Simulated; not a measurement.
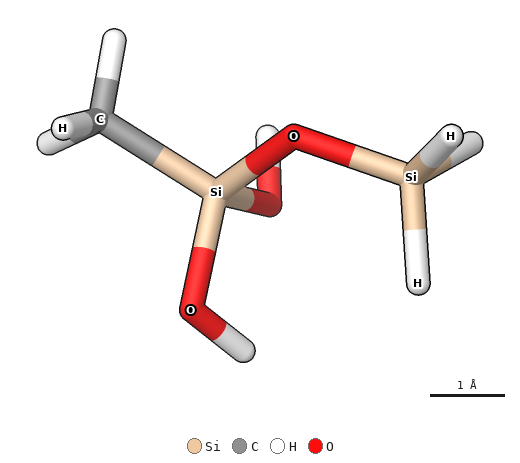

**Figure 1.** The structure as given in the input (stick view, seen at a tilt).

Run report: CH8O3Si2, molecular dynamics (part 1 of 4)

The run: molecular dynamics of CH8O3Si2. Method and program: RKS PBE0/STO-3G.

It belongs to a series of runs on one base structure; here: dynamics from the start.

### Input file
```yaml
crystal:
  periodic: [false, false, false]
  atoms:
    - { symbol: Si, position_ang: [-0.263084, -0.082587, 0.334593] }
    - { symbol: C, position_ang: [0.323709, -0.036391, 2.103463] }
    - { symbol: H, position_ang: [-0.514644, -0.008633, 2.806109] }
    - { symbol: H, position_ang: [0.936829, -0.910948, 2.341455] }
    - { symbol: H, position_ang: [0.933768, 0.854594, 2.280549] }
    - { symbol: O, position_ang: [1.069992, 0.137607, -0.694071] }
    - { symbol: H, position_ang: [0.807597, -0.346404, -1.546848] }
    - { symbol: O, position_ang: [-1.382742, 1.160793, 0.190365] }
    - { symbol: Si, position_ang: [-2.232313, 1.342276, -1.263529] }
    - { symbol: H, position_ang: [-3.309406, 0.379193, -1.376084] }
    - { symbol: H, position_ang: [-2.80391, 2.668464, -1.252776] }
    - { symbol: H, position_ang: [-1.388374, 1.200993, -2.433727] }
    - { symbol: O, position_ang: [-0.949933, -1.55476, -0.181572] }
    - { symbol: H, position_ang: [-1.572489, -1.839398, 0.565973] }
basis:
  gaussian: { orbitals: STO-3G }
hamiltonian:
  xc: pbe0
md:
  timestep: 0.5
  n_steps: 150
  ensemble: nvt_langevin
  temperature: 700.0
  initial_velocities: maxwell_boltzmann
  seed: 13038
  friction: 0.005
  temperature_schedule:
    - { n_steps: 37, end_temperature: 700.0 }
    - { n_steps: 113, end_temperature: 175.0 }
```

Launched with:
```bash
dft run input.yaml --threads 1 --pin off --max-ram 2048MiB --backend cpu --events-out ev --progress --plain --runs-dir out
```

### Output
```
Engine: dft, aarch64-unknown-linux-gnu
Functional definition: PBE0
  parameter a = 0.25
  parameter kappa = 0.804
  parameter beta = 0.06672455060314922
  exchange = (1 - a)*pbe_x(kappa = kappa, mu = beta*pi^2/3) + a*exact_x
  correlation = pbe_c(beta = beta)
648 factors; integrals over basis functions are off by at most 1.1e-5 eV
mean field evaluation 1: about -22766.8507 eV, gradient 3.7e1 eV
mean field evaluation 2: about -22767.5565 eV, gradient 3.6e1 eV
mean field evaluation 4: about -22771.5283 eV, gradient 1.5e0 eV
mean field evaluation 8: about -22771.5081 eV, gradient 7.3e-2 eV
mean field -22771.50815192 eV, -836.8374895005 hartree, gradient 1.4e-5 eV, S^2 0.000000; 0 other end points of the search recorded, 0 dependent functions left out
the calculation of the forces begins
reference -22771.50817257 eV, -836.8374902592 hartree; 33, 33 occupied and 13, 13 virtual orbitals, 648 factors
md step     0: t =     0.00 fs  T =   650.0 K (target 700.0 K)  F+E_penalty+E_count = -22771.50815192 eV  E_kin = 1.176266 eV  (23 SCF iters)
these checks for a lower state are left out or cut short: starts, cluster_reference, orbital_swaps, neighbouring_geometries, increment
648 factors; integrals over basis functions are off by at most 1.0e-5 eV
mean field evaluation 16: about -22771.5037 eV, gradient 1.3e0 eV
mean field -22771.48674933 eV, -836.8367029699 hartree, gradient 9.0e-6 eV, S^2 0.000000; 0 other end points of the search recorded, 0 dependent functions left out
the calculation of the forces begins
reference -22771.48677002 eV, -836.8367037303 hartree; 33, 33 occupied and 13, 13 virtual orbitals, 648 factors
md step     1: t =     0.50 fs  T =   667.4 K (target 700.0 K)  F+E_penalty+E_count = -22771.48674933 eV  E_kin = 1.207691 eV  (26 SCF iters)
[... from here on the SCF iterations and repeated set-up lines of each step are left out, up to the last step ...]
md step     2: t =     1.00 fs  T =   658.9 K (target 700.0 K)  F+E_penalty+E_count = -22771.42872741 eV  E_kin = 1.192305 eV  (26 SCF iters)
md step     3: t =     1.50 fs  T =   625.2 K (target 700.0 K)  F+E_penalty+E_count = -22771.35390571 eV  E_kin = 1.131382 eV  (26 SCF iters)
md step     4: t =     2.00 fs  T =   589.7 K (target 700.0 K)  F+E_penalty+E_count = -22771.28289041 eV  E_kin = 1.067185 eV  (26 SCF iters)
md step     5: t =     2.50 fs  T =   560.3 K (target 700.0 K)  F+E_penalty+E_count = -22771.22382542 eV  E_kin = 1.013944 eV  (25 SCF iters)
md step     6: t =     3.00 fs  T =   543.6 K (target 700.0 K)  F+E_penalty+E_count = -22771.16766458 eV  E_kin = 0.983769 eV  (26 SCF iters)
md step     7: t =     3.50 fs  T =   519.4 K (target 700.0 K)  F+E_penalty+E_count = -22771.10361059 eV  E_kin = 0.939845 eV  (26 SCF iters)
md step     8: t =     4.00 fs  T =   467.7 K (target 700.0 K)  F+E_penalty+E_count = -22771.03017639 eV  E_kin = 0.846339 eV  (26 SCF iters)
md step     9: t =     4.50 fs  T =   435.4 K (target 700.0 K)  F+E_penalty+E_count = -22770.94885167 eV  E_kin = 0.787983 eV  (25 SCF iters)
md step    10: t =     5.00 fs  T =   406.5 K (target 700.0 K)  F+E_penalty+E_count = -22770.86642725 eV  E_kin = 0.735701 eV  (26 SCF iters)
md step    11: t =     5.50 fs  T =   368.8 K (target 700.0 K)  F+E_penalty+E_count = -22770.79886176 eV  E_kin = 0.667451 eV  (26 SCF iters)
md step    12: t =     6.00 fs  T =   329.6 K (target 700.0 K)  F+E_penalty+E_count = -22770.75843594 eV  E_kin = 0.596434 eV  (26 SCF iters)
md step    13: t =     6.50 fs  T =   323.3 K (target 700.0 K)  F+E_penalty+E_count = -22770.74891183 eV  E_kin = 0.585103 eV  (27 SCF iters)
md step    14: t =     7.00 fs  T =   322.4 K (target 700.0 K)  F+E_penalty+E_count = -22770.76533031 eV  E_kin = 0.583438 eV  (27 SCF iters)
md step    15: t =     7.50 fs  T =   346.4 K (target 700.0 K)  F+E_penalty+E_count = -22770.79291623 eV  E_kin = 0.626776 eV  (27 SCF iters)
md step    16: t =     8.00 fs  T =   363.5 K (target 700.0 K)  F+E_penalty+E_count = -22770.81937954 eV  E_kin = 0.657771 eV  (27 SCF iters)
md step    17: t =     8.50 fs  T =   362.3 K (target 700.0 K)  F+E_penalty+E_count = -22770.83547465 eV  E_kin = 0.655632 eV  (24 SCF iters)
md step    18: t =     9.00 fs  T =   359.3 K (target 700.0 K)  F+E_penalty+E_count = -22770.83995436 eV  E_kin = 0.650133 eV  (25 SCF iters)
md step    19: t =     9.50 fs  T =   376.6 K (target 700.0 K)  F+E_penalty+E_count = -22770.84399822 eV  E_kin = 0.681507 eV  (25 SCF iters)
md step    20: t =    10.00 fs  T =   371.7 K (target 700.0 K)  F+E_penalty+E_count = -22770.86169136 eV  E_kin = 0.672607 eV  (25 SCF iters)
md step    21: t =    10.50 fs  T =   383.6 K (target 700.0 K)  F+E_penalty+E_count = -22770.89820812 eV  E_kin = 0.694161 eV  (25 SCF iters)
md step    22: t =    11.00 fs  T =   409.3 K (target 700.0 K)  F+E_penalty+E_count = -22770.94822164 eV  E_kin = 0.740730 eV  (26 SCF iters)
md step    23: t =    11.50 fs  T =   434.7 K (target 700.0 K)  F+E_penalty+E_count = -22771.00437759 eV  E_kin = 0.786570 eV  (26 SCF iters)
md step    24: t =    12.00 fs  T =   463.7 K (target 700.0 K)  F+E_penalty+E_count = -22771.05512036 eV  E_kin = 0.839218 eV  (27 SCF iters)
md step    25: t =    12.50 fs  T =   478.4 K (target 700.0 K)  F+E_penalty+E_count = -22771.09109432 eV  E_kin = 0.865774 eV  (27 SCF iters)
md step    26: t =    13.00 fs  T =   505.4 K (target 700.0 K)  F+E_penalty+E_count = -22771.10919720 eV  E_kin = 0.914603 eV  (26 SCF iters)
md step    27: t =    13.50 fs  T =   521.1 K (target 700.0 K)  F+E_penalty+E_count = -22771.11038974 eV  E_kin = 0.942990 eV  (27 SCF iters)
md step    28: t =    14.00 fs  T =   504.1 K (target 700.0 K)  F+E_penalty+E_count = -22771.09995967 eV  E_kin = 0.912319 eV  (27 SCF iters)
md step    29: t =    14.50 fs  T =   496.3 K (target 700.0 K)  F+E_penalty+E_count = -22771.08566445 eV  E_kin = 0.898158 eV  (27 SCF iters)
md step    30: t =    15.00 fs  T =   507.9 K (target 700.0 K)  F+E_penalty+E_count = -22771.07552100 eV  E_kin = 0.919135 eV  (26 SCF iters)
md step    31: t =    15.50 fs  T =   503.4 K (target 700.0 K)  F+E_penalty+E_count = -22771.07908428 eV  E_kin = 0.910926 eV  (26 SCF iters)
md step    32: t =    16.00 fs  T =   509.2 K (target 700.0 K)  F+E_penalty+E_count = -22771.09132725 eV  E_kin = 0.921425 eV  (26 SCF iters)
md step    33: t =    16.50 fs  T =   529.1 K (target 700.0 K)  F+E_penalty+E_count = -22771.09997084 eV  E_kin = 0.957471 eV  (26 SCF iters)
md step    34: t =    17.00 fs  T =   531.8 K (target 700.0 K)  F+E_penalty+E_count = -22771.09935893 eV  E_kin = 0.962435 eV  (27 SCF iters)
md step    35: t =    17.50 fs  T =   500.8 K (target 700.0 K)  F+E_penalty+E_count = -22771.08559647 eV  E_kin = 0.906283 eV  (26 SCF iters)
md step    36: t =    18.00 fs  T =   457.8 K (target 700.0 K)  F+E_penalty+E_count = -22771.05706170 eV  E_kin = 0.828488 eV  (24 SCF iters)
md step    37: t =    18.50 fs  T =   443.5 K (target 700.0 K)  F+E_penalty+E_count = -22771.02159221 eV  E_kin = 0.802541 eV  (26 SCF iters)
md step    38: t =    19.00 fs  T =   413.6 K (target 697.7 K)  F+E_penalty+E_count = -22770.98634180 eV  E_kin = 0.748436 eV  (27 SCF iters)
md step    39: t =    19.50 fs  T =   374.9 K (target 693.0 K)  F+E_penalty+E_count = -22770.95502337 eV  E_kin = 0.678494 eV  (27 SCF iters)
md step    40: t =    20.00 fs  T =   359.5 K (target 688.4 K)  F+E_penalty+E_count = -22770.93044591 eV  E_kin = 0.650480 eV  (26 SCF iters)
md step    41: t =    20.50 fs  T =   333.2 K (target 683.7 K)  F+E_penalty+E_count = -22770.91069779 eV  E_kin = 0.602933 eV  (26 SCF iters)
md step    42: t =    21.00 fs  T =   340.2 K (target 679.1 K)  F+E_penalty+E_count = -22770.89850040 eV  E_kin = 0.615657 eV  (27 SCF iters)
md step    43: t =    21.50 fs  T =   334.2 K (target 674.4 K)  F+E_penalty+E_count = -22770.89205503 eV  E_kin = 0.604692 eV  (26 SCF iters)
md step    44: t =    22.00 fs  T =   346.5 K (target 669.8 K)  F+E_penalty+E_count = -22770.88917156 eV  E_kin = 0.626994 eV  (26 SCF iters)
md step    45: t =    22.50 fs  T =   344.0 K (target 665.2 K)  F+E_penalty+E_count = -22770.88822463 eV  E_kin = 0.622505 eV  (27 SCF iters)
md step    46: t =    23.00 fs  T =   359.1 K (target 660.5 K)  F+E_penalty+E_count = -22770.88618614 eV  E_kin = 0.649885 eV  (26 SCF iters)
md step    47: t =    23.50 fs  T =   354.0 K (target 655.9 K)  F+E_penalty+E_count = -22770.88178162 eV  E_kin = 0.640663 eV  (27 SCF iters)
md step    48: t =    24.00 fs  T =   358.2 K (target 651.2 K)  F+E_penalty+E_count = -22770.88085226 eV  E_kin = 0.648170 eV  (26 SCF iters)
md step    49: t =    24.50 fs  T =   384.9 K (target 646.6 K)  F+E_penalty+E_count = -22770.88972581 eV  E_kin = 0.696571 eV  (27 SCF iters)
md step    50: t =    25.00 fs  T =   397.7 K (target 641.9 K)  F+E_penalty+E_count = -22770.90753823 eV  E_kin = 0.719681 eV  (26 SCF iters)
md step    51: t =    25.50 fs  T =   406.3 K (target 637.3 K)  F+E_penalty+E_count = -22770.92940521 eV  E_kin = 0.735227 eV  (26 SCF iters)
md step    52: t =    26.00 fs  T =   425.8 K (target 632.6 K)  F+E_penalty+E_count = -22770.95302581 eV  E_kin = 0.770607 eV  (27 SCF iters)
md step    53: t =    26.50 fs  T =   439.5 K (target 628.0 K)  F+E_penalty+E_count = -22770.97708039 eV  E_kin = 0.795246 eV  (26 SCF iters)
md step    54: t =    27.00 fs  T =   447.7 K (target 623.3 K)  F+E_penalty+E_count = -22770.99944146 eV  E_kin = 0.810142 eV  (26 SCF iters)
md step    55: t =    27.50 fs  T =   457.1 K (target 618.7 K)  F+E_penalty+E_count = -22771.01719285 eV  E_kin = 0.827273 eV  (24 SCF iters)
md step    56: t =    28.00 fs  T =   473.1 K (target 614.0 K)  F+E_penalty+E_count = -22771.02900342 eV  E_kin = 0.856143 eV  (26 SCF iters)
md step    57: t =    28.50 fs  T =   497.7 K (target 609.4 K)  F+E_penalty+E_count = -22771.03272481 eV  E_kin = 0.900739 eV  (26 SCF iters)
md step    58: t =    29.00 fs  T =   479.1 K (target 604.8 K)  F+E_penalty+E_count = -22771.02185933 eV  E_kin = 0.866948 eV  (26 SCF iters)
md step    59: t =    29.50 fs  T =   446.7 K (target 600.1 K)  F+E_penalty+E_count = -22770.99645970 eV  E_kin = 0.808319 eV  (26 SCF iters)
md step    60: t =    30.00 fs  T =   437.2 K (target 595.5 K)  F+E_penalty+E_count = -22770.95928777 eV  E_kin = 0.791126 eV  (27 SCF iters)
md step    61: t =    30.50 fs  T =   413.1 K (target 590.8 K)  F+E_penalty+E_count = -22770.91891316 eV  E_kin = 0.747472 eV  (27 SCF iters)
md step    62: t =    31.00 fs  T =   395.1 K (target 586.2 K)  F+E_penalty+E_count = -22770.88429121 eV  E_kin = 0.714933 eV  (27 SCF iters)
md step    63: t =    31.50 fs  T =   379.8 K (target 581.5 K)  F+E_penalty+E_count = -22770.85811225 eV  E_kin = 0.687340 eV  (26 SCF iters)
md step    64: t =    32.00 fs  T =   366.0 K (target 576.9 K)  F+E_penalty+E_count = -22770.84080391 eV  E_kin = 0.662339 eV  (27 SCF iters)
md step    65: t =    32.50 fs  T =   371.1 K (target 572.2 K)  F+E_penalty+E_count = -22770.82750807 eV  E_kin = 0.671472 eV  (26 SCF iters)
md step    66: t =    33.00 fs  T =   364.1 K (target 567.6 K)  F+E_penalty+E_count = -22770.80866838 eV  E_kin = 0.658889 eV  (26 SCF iters)
md step    67: t =    33.50 fs  T =   334.9 K (target 562.9 K)  F+E_penalty+E_count = -22770.78021565 eV  E_kin = 0.606052 eV  (26 SCF iters)
md step    68: t =    34.00 fs  T =   303.0 K (target 558.3 K)  F+E_penalty+E_count = -22770.74741786 eV  E_kin = 0.548392 eV  (27 SCF iters)
md step    69: t =    34.50 fs  T =   306.8 K (target 553.7 K)  F+E_penalty+E_count = -22770.71516014 eV  E_kin = 0.555267 eV  (26 SCF iters)
md step    70: t =    35.00 fs  T =   288.9 K (target 549.0 K)  F+E_penalty+E_count = -22770.68413121 eV  E_kin = 0.522846 eV  (26 SCF iters)
md step    71: t =    35.50 fs  T =   284.7 K (target 544.4 K)  F+E_penalty+E_count = -22770.65934351 eV  E_kin = 0.515174 eV  (26 SCF iters)
md step    72: t =    36.00 fs  T =   267.8 K (target 539.7 K)  F+E_penalty+E_count = -22770.65781344 eV  E_kin = 0.484631 eV  (26 SCF iters)
md step    73: t =    36.50 fs  T =   282.2 K (target 535.1 K)  F+E_penalty+E_count = -22770.69408628 eV  E_kin = 0.510695 eV  (27 SCF iters)
md step    74: t =    37.00 fs  T =   321.3 K (target 530.4 K)  F+E_penalty+E_count = -22770.76352433 eV  E_kin = 0.581449 eV  (24 SCF iters)
md step    75: t =    37.50 fs  T =   374.8 K (target 525.8 K)  F+E_penalty+E_count = -22770.84779938 eV  E_kin = 0.678341 eV  (27 SCF iters)
md step    76: t =    38.00 fs  T =   433.2 K (target 521.1 K)  F+E_penalty+E_count = -22770.92652948 eV  E_kin = 0.783943 eV  (26 SCF iters)
md step    77: t =    38.50 fs  T =   456.3 K (target 516.5 K)  F+E_penalty+E_count = -22770.98577337 eV  E_kin = 0.825750 eV  (27 SCF iters)
md step    78: t =    39.00 fs  T =   477.8 K (target 511.8 K)  F+E_penalty+E_count = -22771.02306221 eV  E_kin = 0.864568 eV  (26 SCF iters)
md step    79: t =    39.50 fs  T =   479.0 K (target 507.2 K)  F+E_penalty+E_count = -22771.04874658 eV  E_kin = 0.866772 eV  (27 SCF iters)
md step    80: t =    40.00 fs  T =   494.0 K (target 502.5 K)  F+E_penalty+E_count = -22771.07849474 eV  E_kin = 0.893953 eV  (27 SCF iters)
md step    81: t =    40.50 fs  T =   524.4 K (target 497.9 K)  F+E_penalty+E_count = -22771.11933095 eV  E_kin = 0.949011 eV  (26 SCF iters)
md step    82: t =    41.00 fs  T =   550.7 K (target 493.3 K)  F+E_penalty+E_count = -22771.16843062 eV  E_kin = 0.996509 eV  (26 SCF iters)
md step    83: t =    41.50 fs  T =   584.4 K (target 488.6 K)  F+E_penalty+E_count = -22771.21380975 eV  E_kin = 1.057528 eV  (27 SCF iters)
md step    84: t =    42.00 fs  T =   605.9 K (target 484.0 K)  F+E_penalty+E_count = -22771.24100509 eV  E_kin = 1.096412 eV  (27 SCF iters)
md step    85: t =    42.50 fs  T =   612.0 K (target 479.3 K)  F+E_penalty+E_count = -22771.23922664 eV  E_kin = 1.107494 eV  (27 SCF iters)
md step    86: t =    43.00 fs  T =   570.8 K (target 474.7 K)  F+E_penalty+E_count = -22771.20404982 eV  E_kin = 1.032893 eV  (27 SCF iters)
md step    87: t =    43.50 fs  T =   516.5 K (target 470.0 K)  F+E_penalty+E_count = -22771.14209779 eV  E_kin = 0.934699 eV  (27 SCF iters)
md step    88: t =    44.00 fs  T =   458.0 K (target 465.4 K)  F+E_penalty+E_count = -22771.06786075 eV  E_kin = 0.828801 eV  (26 SCF iters)
md step    89: t =    44.50 fs  T =   422.2 K (target 460.7 K)  F+E_penalty+E_count = -22770.99611807 eV  E_kin = 0.764041 eV  (27 SCF iters)
md step    90: t =    45.00 fs  T =   392.6 K (target 456.1 K)  F+E_penalty+E_count = -22770.93491201 eV  E_kin = 0.710531 eV  (27 SCF iters)
md step    91: t =    45.50 fs  T =   367.9 K (target 451.4 K)  F+E_penalty+E_count = -22770.88792620 eV  E_kin = 0.665701 eV  (26 SCF iters)
md step    92: t =    46.00 fs  T =   354.7 K (target 446.8 K)  F+E_penalty+E_count = -22770.85365434 eV  E_kin = 0.641939 eV  (23 SCF iters)
md step    93: t =    46.50 fs  T =   344.7 K (target 442.1 K)  F+E_penalty+E_count = -22770.82547353 eV  E_kin = 0.623830 eV  (27 SCF iters)
md step    94: t =    47.00 fs  T =   354.5 K (target 437.5 K)  F+E_penalty+E_count = -22770.79527477 eV  E_kin = 0.641552 eV  (27 SCF iters)
md step    95: t =    47.50 fs  T =   341.1 K (target 432.9 K)  F+E_penalty+E_count = -22770.76029171 eV  E_kin = 0.617311 eV  (27 SCF iters)
md step    96: t =    48.00 fs  T =   347.4 K (target 428.2 K)  F+E_penalty+E_count = -22770.72469513 eV  E_kin = 0.628751 eV  (26 SCF iters)
md step    97: t =    48.50 fs  T =   326.3 K (target 423.6 K)  F+E_penalty+E_count = -22770.69625465 eV  E_kin = 0.590494 eV  (27 SCF iters)
md step    98: t =    49.00 fs  T =   319.4 K (target 418.9 K)  F+E_penalty+E_count = -22770.68435437 eV  E_kin = 0.577969 eV  (27 SCF iters)
md step    99: t =    49.50 fs  T =   319.1 K (target 414.3 K)  F+E_penalty+E_count = -22770.69510031 eV  E_kin = 0.577384 eV  (27 SCF iters)
md step   100: t =    50.00 fs  T =   337.6 K (target 409.6 K)  F+E_penalty+E_count = -22770.72999446 eV  E_kin = 0.610905 eV  (27 SCF iters)
md step   101: t =    50.50 fs  T =   367.8 K (target 405.0 K)  F+E_penalty+E_count = -22770.78145462 eV  E_kin = 0.665566 eV  (27 SCF iters)
md step   102: t =    51.00 fs  T =   411.3 K (target 400.3 K)  F+E_penalty+E_count = -22770.84012605 eV  E_kin = 0.744389 eV  (26 SCF iters)
md step   103: t =    51.50 fs  T =   434.0 K (target 395.7 K)  F+E_penalty+E_count = -22770.89721518 eV  E_kin = 0.785430 eV  (27 SCF iters)
md step   104: t =    52.00 fs  T =   463.5 K (target 391.0 K)  F+E_penalty+E_count = -22770.94555576 eV  E_kin = 0.838723 eV  (27 SCF iters)
md step   105: t =    52.50 fs  T =   475.7 K (target 386.4 K)  F+E_penalty+E_count = -22770.98186345 eV  E_kin = 0.860874 eV  (27 SCF iters)
md step   106: t =    53.00 fs  T =   485.6 K (target 381.7 K)  F+E_penalty+E_count = -22771.00895372 eV  E_kin = 0.878743 eV  (27 SCF iters)
md step   107: t =    53.50 fs  T =   490.7 K (target 377.1 K)  F+E_penalty+E_count = -22771.03125952 eV  E_kin = 0.888017 eV  (26 SCF iters)
md step   108: t =    54.00 fs  T =   504.0 K (target 372.5 K)  F+E_penalty+E_count = -22771.05146698 eV  E_kin = 0.912048 eV  (26 SCF iters)
md step   109: t =    54.50 fs  T =   513.8 K (target 367.8 K)  F+E_penalty+E_count = -22771.06924965 eV  E_kin = 0.929746 eV  (25 SCF iters)
md step   110: t =    55.00 fs  T =   521.5 K (target 363.2 K)  F+E_penalty+E_count = -22771.08384384 eV  E_kin = 0.943771 eV  (23 SCF iters)
md step   111: t =    55.50 fs  T =   532.4 K (target 358.5 K)  F+E_penalty+E_count = -22771.09513709 eV  E_kin = 0.963407 eV  (26 SCF iters)
md step   112: t =    56.00 fs  T =   534.0 K (target 353.9 K)  F+E_penalty+E_count = -22771.10301188 eV  E_kin = 0.966323 eV  (26 SCF iters)
md step   113: t =    56.50 fs  T =   543.2 K (target 349.2 K)  F+E_penalty+E_count = -22771.10557055 eV  E_kin = 0.983075 eV  (27 SCF iters)
md step   114: t =    57.00 fs  T =   525.4 K (target 344.6 K)  F+E_penalty+E_count = -22771.10221408 eV  E_kin = 0.950861 eV  (26 SCF iters)
md step   115: t =    57.50 fs  T =   527.5 K (target 339.9 K)  F+E_penalty+E_count = -22771.09471187 eV  E_kin = 0.954580 eV  (26 SCF iters)
md step   116: t =    58.00 fs  T =   531.5 K (target 335.3 K)  F+E_penalty+E_count = -22771.08410466 eV  E_kin = 0.961772 eV  (26 SCF iters)
md step   117: t =    58.50 fs  T =   536.4 K (target 330.6 K)  F+E_penalty+E_count = -22771.07231948 eV  E_kin = 0.970601 eV  (26 SCF iters)
md step   118: t =    59.00 fs  T =   540.8 K (target 326.0 K)  F+E_penalty+E_count = -22771.06127203 eV  E_kin = 0.978629 eV  (26 SCF iters)
md step   119: t =    59.50 fs  T =   546.1 K (target 321.3 K)  F+E_penalty+E_count = -22771.05242419 eV  E_kin = 0.988238 eV  (26 SCF iters)
md step   120: t =    60.00 fs  T =   522.1 K (target 316.7 K)  F+E_penalty+E_count = -22771.04441505 eV  E_kin = 0.944879 eV  (26 SCF iters)
md step   121: t =    60.50 fs  T =   500.4 K (target 312.1 K)  F+E_penalty+E_count = -22771.03145690 eV  E_kin = 0.905508 eV  (26 SCF iters)
md step   122: t =    61.00 fs  T =   480.1 K (target 307.4 K)  F+E_penalty+E_count = -22771.00931941 eV  E_kin = 0.868779 eV  (26 SCF iters)
md step   123: t =    61.50 fs  T =   460.9 K (target 302.8 K)  F+E_penalty+E_count = -22770.97684119 eV  E_kin = 0.834098 eV  (27 SCF iters)
md step   124: t =    62.00 fs  T =   435.2 K (target 298.1 K)  F+E_penalty+E_count = -22770.93664559 eV  E_kin = 0.787563 eV  (26 SCF iters)
md step   125: t =    62.50 fs  T =   402.2 K (target 293.5 K)  F+E_penalty+E_count = -22770.89264222 eV  E_kin = 0.727769 eV  (26 SCF iters)
md step   126: t =    63.00 fs  T =   373.8 K (target 288.8 K)  F+E_penalty+E_count = -22770.84972981 eV  E_kin = 0.676509 eV  (26 SCF iters)
md step   127: t =    63.50 fs  T =   350.4 K (target 284.2 K)  F+E_penalty+E_count = -22770.81190274 eV  E_kin = 0.634133 eV  (26 SCF iters)
md step   128: t =    64.00 fs  T =   323.1 K (target 279.5 K)  F+E_penalty+E_count = -22770.78128773 eV  E_kin = 0.584691 eV  (23 SCF iters)
md step   129: t =    64.50 fs  T =   309.2 K (target 274.9 K)  F+E_penalty+E_count = -22770.75850783 eV  E_kin = 0.559478 eV  (26 SCF iters)
```

Timing: the PBE0/STO-3G dynamics run behind this (14 atoms in its input) needed 9.2 min (wall time) on one thread of Arm Neoverse V1, with a peak memory of 0.12 GiB. The host was shared with other jobs. The program was a development build.
